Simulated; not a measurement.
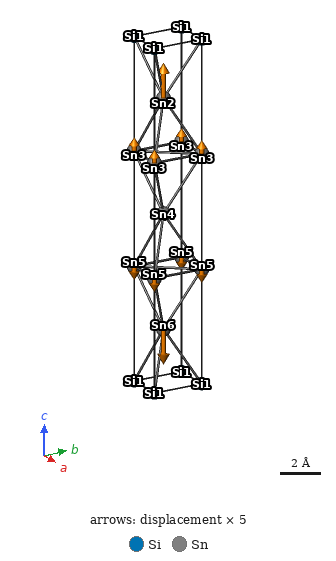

A relaxation of solid SiSn5 (a generated structure, set up in P-6m2) (coarse preliminary run). The starting structure is drawn; orange arrows show the displacements (the part carried along by the change of the cell is left out), magnified 5 times.

The picture is a ball-and-stick view of the cell of the calculation, seen slightly off an axis.

Theory: DFT PBE, scalar-relativistic, plane waves, PAW. (plane-wave cutoff 420 eV; k-point mesh 6 × 6 × 1; occupations gaussian; smearing width 0.1 eV; no spin polarisation; cell and atoms relaxed; force threshold 0.04 eV/Å; at most 70 steps)

> Describe the change and its energy.

The energy falls by 195 meV per atom in 4 accepted moves (6 points after the start). The largest force component goes from 0.38 to 0.018 eV/Å. Pressure: −6.35 GPa at the start and 0.02 GPa at the end. The line search rejected the trial step at point 3 of the run, counted from 0. The SCF was repeated once at an unchanged geometry on a basis and grid sized afresh for the cell, which shifted the energy by 0.7 meV per atom at most. The largest moves relative to the cell, 0.37 Å, are those of Sn2 and Sn6. Sn2 goes along +c. Si stays in place. Cell: a = b 3.545 → 3.307 Å (−6.7 %), c 17.916 → 16.672 Å (−6.9 %). Volume −19.0 %. Among the contacts that change: Si1–Sn2 3.596 → 3.052 Å, Sn2–Sn2 3.545 → 3.307 Å, Sn3–Sn4 3.630 → 3.500 Å, Sn2–Sn3 3.635 → 3.575 Å. The space group stays P-6m2 (No. 187).

Run time: the PBE cell relaxation behind this (6 atoms in its input) needed 31 s (wall time) on one thread of Arm Neoverse V2, with a peak memory of 0.39 GiB. Launch command: `dft run input.yaml --threads 1 --pin off --max-ram 2560MiB --backend cpu --events-out ev --progress --plain --runs-dir out`. The host was shared, so the time is rough. The program was a development build.
